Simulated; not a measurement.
## Single-point calculation, with input and output: MoPt$_{2}$

The run: single-point calculation of MoPt$_{2}$ (Immm, 3 atoms in the cell). Method and program: DFT, PBE, all-electron LAPW, scalar-relativistic.

It belongs to a series of runs on one base structure; here: volume scaled by 0.45, LAPW.

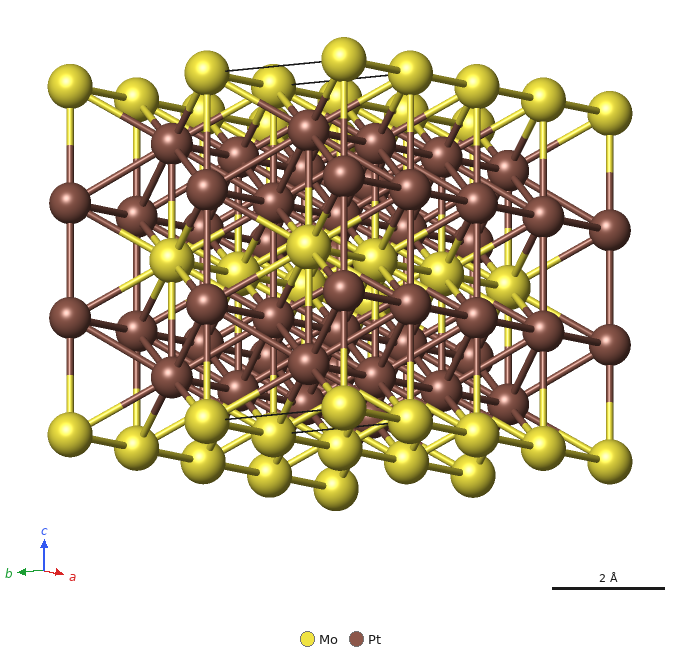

Figure 1. The structure as given in the input (ball-and-stick view of the cell 2 times as large as that of the calculation, set on its symmetry axes, repeated 4 × 2 × 1, seen at an oblique angle).

Input
```yaml
crystal:
  lattice:
    - [-1.0487779982, 1.5006363999, 3.1676250197]
    - [1.0487779982, -1.5006363999, 3.1676250197]
    - [1.0487779982, 1.5006363999, -3.1676250197]
  atoms:
    - { symbol: Mo, position: [0.0, 0.0, 0.0] }
    - { symbol: Pt, position: [0.6646512449, 0.6646512449, 0.0] }
    - { symbol: Pt, position: [0.3353487551, 0.3353487551, 0.0] }
kpoints:
  mp_grid: { grid: [16, 16, 16] }
  band_path:
    path:
      - [0.0, 0.0, 0.0]
      - [0.5, 0.5, -0.5]
      - [0.277405619, 0.722594381, -0.277405619]
      - [-0.277405619, 0.277405619, 0.277405619]
      - [0.0, 0.0, 0.0]
      - [0.3061078249, -0.3061078249, 0.3061078249]
      - [0.6938921751, 0.3061078249, -0.3061078249]
      - [0.5, 0.5, -0.5]
      - [0.0, 0.0, 0.0]
    npoints: 6
scf:
  occupations: { method: fermi_dirac, width: 0.05 }
hamiltonian:
  xc: pbe
  pseudopotentials: { kind: all_electron, lapw: { basis_error: 0.001 } }
output:
  forces: true
  stress: true
  eigenvalues: true
  populations: true
```

Run on 1 thread of Arm Neoverse V1, 24 GiB of memory available, shared host.

Run as:
```bash
dft run input.yaml --threads 1 --pin off --max-ram 3072MiB --backend cpu --events-out ev --progress --plain --runs-dir out
```

The program's output
```
Mo: projections on atomic orbitals take those of the free atom 1s2 2s2 2p6 3s2 3p6 3d10 4s2 4p6 4d5 5s1, of charge +0.00 (hamiltonian.pseudopotentials.projection_atoms)
Pt: projections on atomic orbitals take those of the free atom 1s2 2s2 2p6 3s2 3p6 3d10 4s2 4p6 4d10 4f14 5s2 5p6 5d9 6s1, of charge +0.00 (hamiltonian.pseudopotentials.projection_atoms)
LAPW: plane waves up to 11.967 Å⁻¹, error target 1.0e-3 eV per atom; small_component_spin mean_spin; Mo in spheres of 1.043 Å, 32 of its electrons in bands, Dirac shells []; Pt in spheres of 1.043 Å, 50 of its electrons in bands, Dirac shells [] (how accurate: hamiltonian.pseudopotentials.lapw.basis_error, Limitations)
Engine: dft, aarch64-unknown-linux-gnu
Pseudopotentials: kind: all_electron
Pseudopotential: Mo, LAPW, valence charge 32, lapw/all_electron/scalar/gaussian/Mo, Koelling and Harmon's equation, gaussian nucleus
Pseudopotential: Pt, LAPW, valence charge 50, lapw/all_electron/scalar/gaussian/Pt, Koelling and Harmon's equation, gaussian nucleus
Functional definition: PBE
  parameter kappa = 0.804
  parameter beta = 0.06672455060314922
  exchange = pbe_x(kappa = kappa, mu = beta*pi^2/3)
  correlation = pbe_c(beta = beta)
Error: memory limit exceeded: the `scf loop` phase needs 5.48 GiB against the run's memory maximum of 3.00 GiB; largest carriers: full-potential states 2.30 GiB, full-potential basis 1.61 GiB, wavefunctions 0.97 GiB, unmodelled-tail allowance 0.28 GiB, full-potential band sums 0.24 GiB; a smaller basis.ecutwfc or, where none is typed, a larger hamiltonian.pseudopotentials.lapw.basis_error lowers the `full-potential` rows, and so do fewer k-points and bands; a later phase of this entry needs more than this one; a spill directory would not be enough: with 621 of 621 wavefunction blocks spilled the largest phase would still need 4.53 GiB
with nothing else changed it takes a maximum of at least 5.48 GiB, with nothing to spare, and 6.03 GiB leaves up to a tenth: --max-ram 6.03GiB where that set the maximum, else more of the term that did, and with no share typed, where 6.03 GiB is over 0.88 of the host's memory or its container's limit, a share of 0.88 or more that holds the maximum too (--max-ram-frac F), where one does; The budget is ten elevenths of this run's memory maximum, which was set by `override`, `--max-ram`. Only more of that lifts it, as far as the next of its terms, where there is one: `probe`, the memory found free on the host or within its container's limit (plus what this process already holds); `hard-limit-fraction`, `--max-ram-frac`'s share of the host's memory or its container's limit, at most the whole. Or run on fewer --threads (every phase holds memory for each worker), or reduce the deck (k-points, bands, cutoff, basis.xc_grid; a resume cannot: its deck is fixed); --dry-run prints the memory plan (there is none under scf.eigensolver.kind: dense, nor of a phonons: deck that is refused for the q-mesh of its integrals; under relax.cell it leaves out what runs after the relaxation; the manual's page Python interface lists what else it leaves out, under The engine at run.memory_plan())
```

Outcome

- outcome: refused by the program
- space group (tolerance 0.01 Å): Immm (71)

What went wrong

The program refused the input: “memory limit exceeded: the `scf loop` phase needs 5.48 GiB against the run's memory maximum of 3.00 GiB; largest carriers: full-potential states 2.30 GiB, full-potential basis 1.61 GiB, wavefunctions 0.97 GiB, unmodelled-tail allowance 0.28 GiB, full-potential band sums 0.24 GiB …”

The run behind this (3 atoms in its input) lasted 2.4 s of wall time on one thread of Arm Neoverse V1. The machine was shared, and the program was a development build.
